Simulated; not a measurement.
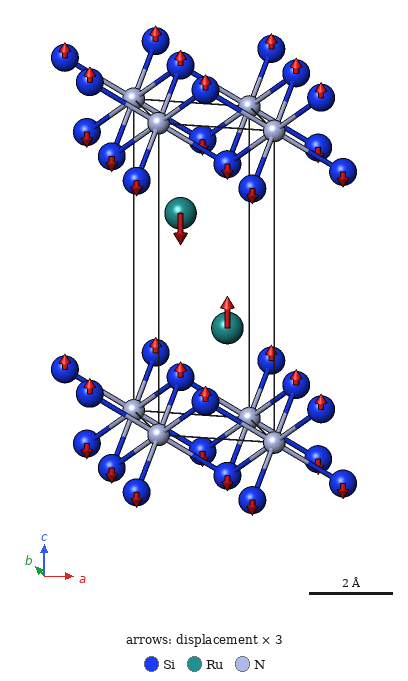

This is a relaxation of crystalline Si₂Ru₂N (a generated structure, set up in P-3m1) (coarse preliminary run). The starting structure is drawn; red arrows show the displacements (the part carried along by the change of the cell is left out), 3 times their true length.

A ball-and-stick model of the cell of the calculation, seen slightly off an axis.

Level of theory: DFT PBE, scalar-relativistic, plane waves, PAW. Set-up: plane-wave cutoff 420 eV; k-point mesh 6 × 6 × 2; occupations gaussian; smearing width 0.1 eV; collinear spin; cell and atoms relaxed; force threshold 0.04 eV/Å; at most 70 steps.

Q: What did the optimiser do to the structure, and how much energy did it gain?

A: The energy falls by 552 meV per atom in 5 accepted moves (6 points after the start). The largest force component goes from 5.2 to 0.0069 eV/Å. Pressure: 19.59 GPa at the start and 0.02 GPa at the end. The SCF was repeated once at an unchanged geometry on a basis and grid sized afresh for the cell, which shifted the energy by 1.2 meV per atom at most. The largest moves relative to the cell, 0.27 Å, are those of Ru atoms. Largest moves by element: Ru 0.27 Å, Si 0.13 Å. N stays in place. The volume changes by −0.9 %, with a = b 2.943 → 2.810 Å (−4.5 %), c 7.695 → 8.369 Å (+8.8 %). Some distances before and after: Si–Si 2.756 → 3.084 Å, Ru–Ru 3.081 → 2.782 Å, Ru–Ru 2.943 → 2.810 Å, Ru–Si 2.252 → 2.381 Å. Among the angles between lasting bonds that change: N–Si–N 93.8° → 84.7°, Si–N–Si 93.8° → 84.7°, Si–N–Si 86.2° → 95.3°. The space group stays P-3m1 (No. 164). The program noted that the starting moments weren't kept. The run may lie on a higher electronic state than the lowest, so the end point isn't shown to be the ground-state structure. Cost: 87 s on 1 thread of Intel(R) Xeon(R) Processor @ 2.50GHz (Skylake/Cascade Lake), on a shared host, peak memory 0.37 GiB.

Limits of the set-up: the k-point mesh may be coarse for a cell with partly filled bands; without a dispersion correction the spacing of layers or molecules that only dispersion holds together is unreliable.
